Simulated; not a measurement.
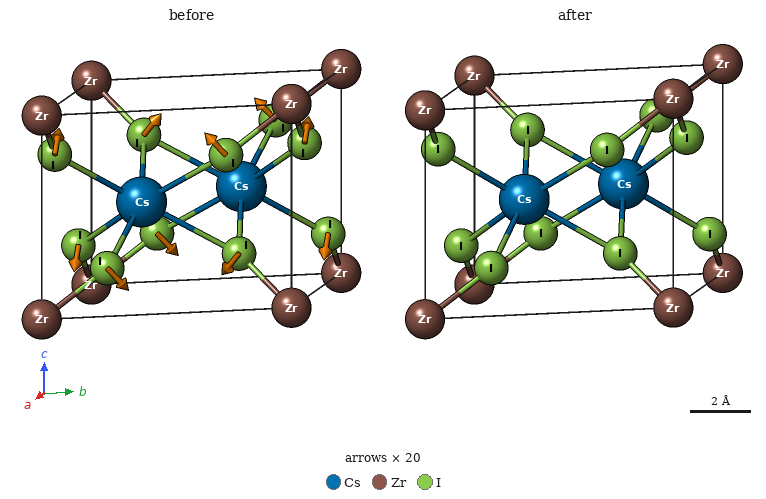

The structure of a crystal of Cs₂ZrI₆ (built on the Li2ZrF6-162 type type) before (left) and after (right) a relaxation, at one scale. The orange arrows give the displacements (the part carried along by the change of the cell is left out), 20 times their true length.

A ball-and-stick model of the cell of the calculation, seen slightly off an axis.

Method: DFT, r2SCAN+rVV10, plane waves, PAW.

Input file:
```yaml
crystal:
  lattice:
    - [8.8800799446, 3.2e-09, 0.0]
    - [-4.4400399751, 7.690374818, 0.0]
    - [0.0, 0.0, 6.9088152242]
  atoms:
    - { symbol: Cs, position: [0.6666666667, 0.3333333333, 0.5] }
    - { symbol: Cs, position: [0.3333333333, 0.6666666667, 0.5] }
    - { symbol: Zr, position: [0.0, 0.0, 0.0] }
    - { symbol: I, position: [0.0, 0.2623232054, 0.2359660176] }
    - { symbol: I, position: [0.7376767946, 0.7376767946, 0.2359660176] }
    - { symbol: I, position: [0.0, 0.7376767946, 0.7640339824] }
    - { symbol: I, position: [0.7376767946, 0.0, 0.7640339824] }
    - { symbol: I, position: [0.2623232054, 0.2623232054, 0.7640339824] }
    - { symbol: I, position: [0.2623232054, 0.0, 0.2359660176] }
kpoints:
  mp_grid: { grid: [6, 6, 4] }
hamiltonian:
  xc: r2scan
  dispersion: rvv10
scf:
  occupations: { method: fermi_dirac, width: 0.03 }
relax:
  f_tol: 0.01
  cell: {}
  max_steps: 120
output:
  write_density: true
  write_potential: true
  elf: true
  volumetric_format: npy
```

Command:
```bash
dft run input.yaml --threads 4 --pin off --max-ram 4608MiB --backend cpu --events-out ev --progress --plain --runs-dir out
```

**What changed between the two?**

The run was cut off at its time limit before the relaxation converged, so the last structure is only a point on the way. After 4 geometry steps the energy has fallen by 2.5 meV per atom. Largest force component: 0.17 eV/Å at the start, 0.013 eV/Å at the end. The pressure goes from 0.41 to 0.00 GPa. The largest moves relative to the cell, 0.056 Å, are those of I4, I5, I6, I7, I8 and I9. I7 goes along [−2 0 3]. Cs and Zr stay in place. The drawn cell changes as follows: a = b 8.880 → 8.829 Å (−0.6 %), c 6.909 → 7.079 Å (+2.5 %); the volume changes by +1.3 %. Among the contacts that change: Zr3–I4 2.843 → 2.864 Å. Bond angles that change, for instance: I4–Cs2–I8 69.7° → 72.5°. The space group stays P-31m (No. 162). The run took 7.7 min on 4 threads of Intel(R) Xeon(R) Processor @ 2.50GHz (Skylake/Cascade Lake), on a shared host, peak memory 3.1 GiB.
